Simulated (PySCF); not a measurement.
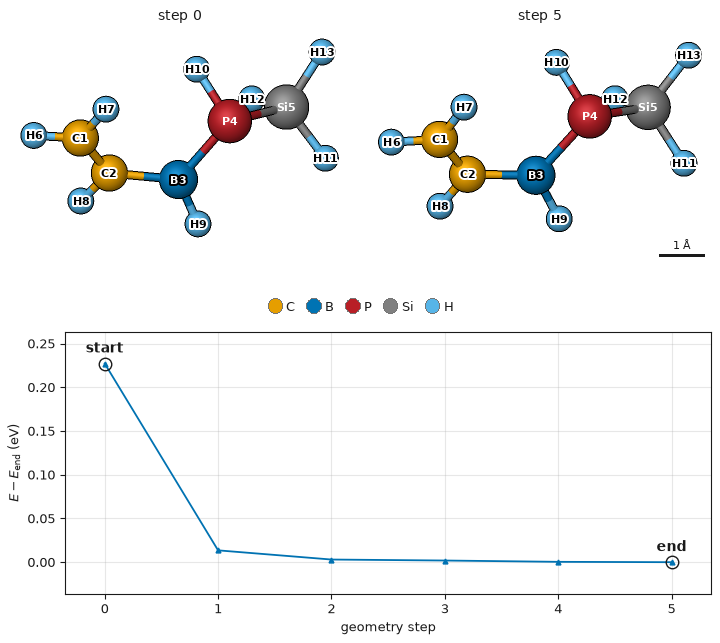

First and last geometry of a relaxation of C2H8BPSi, with the history of the run. The picture is a ball-and-stick view, seen at a tilt.

The start comes from GFN2-xTB. Its atoms were then displaced at random by about 0.01 Å.

These are results of PySCF 2.14.0, density-fitted response routines, PBE0-D3(BJ)/def2-SVP geometry optimisation, gas phase, not measurements. 

Question: Read the history and describe the run.

Answer: It converged. The energy falls by 0.227 eV in 5 geometry steps. The atom that moves furthest after the best rigid fit is H9 (0.23 Å). By element the largest moves are H 0.23 Å, B 0.13 Å, P 0.11 Å, C 0.06 Å, Si 0.04 Å. Among the contacts that change: B3–H9 1.145 → 1.212 Å, B3–P4 1.823 → 1.886 Å, Si5–H11 1.447 → 1.492 Å, C1–H6 1.051 → 1.095 Å. Bond angles that change, for instance: P4–B3–H9 118.3° → 114.6°, C2–C1–H6 125.9° → 122.3°, C2–B3–P4 122.3° → 125.4°.

```json
{"step": "0", "E − E(0), eV": "0.0000"}
{"step": "1", "E − E(0), eV": "-0.2136"}
{"step": "2", "E − E(0), eV": "-0.2241"}
{"step": "3", "E − E(0), eV": "-0.2253"}
{"step": "4", "E − E(0), eV": "-0.2268"}
{"step": "5", "E − E(0), eV": "-0.2272"}
```

The PBE0-D3(BJ)/def2-SVP geometry optimisation behind this (13 atoms in its input) took 51 s (wall time) on one thread of Arm Neoverse N1, with a peak memory of 0.51 GiB. The host was shared with other jobs.
